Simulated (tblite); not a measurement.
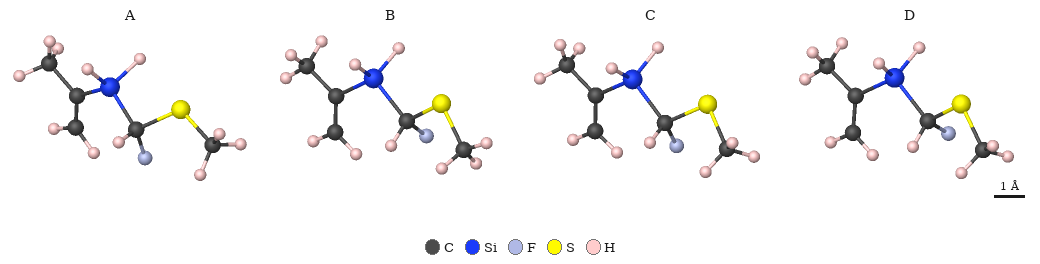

4 geometries from one relaxation of C5H11FSSi, in shuffled order. Style: ball-and-stick. Shown from a free direction.

Computed with tblite, GFN2-xTB geometry optimisation, gas phase. 

Put them in the order of the run, from the start to the converged end.

Answer. A, C, D, B. They are steps 0, 52, 71, 159, at +68.7 kJ/mol, +9.89 kJ/mol, +3.89 kJ/mol relative to the last. The atom that moves furthest after the best rigid fit is the F atom (1.12 Å). By element the largest moves are F 1.12 Å, H 1.11 Å, C 0.51 Å, S 0.37 Å, Si 0.33 Å. Near-neighbour distances that change, for instance: C–Si 1.834 → 1.923 Å, C–Si 1.813 → 1.886 Å, C–H 1.126 → 1.085 Å, C–S 1.789 → 1.820 Å. Among the angles between lasting bonds that change: C–S–C 114.7° → 99.5°, C–Si–C 116.9° → 109.6°, H–C–H 115.0° → 108.8°. Among other motions, groups turn about C–S by about 55°, C–C by about 50°, C–Si by about 30°. The energy falls by 68.7 kJ/mol in 159 geometry steps. Cost: 2.5 s on 1 thread of Arm Neoverse N1, with other jobs on the host.
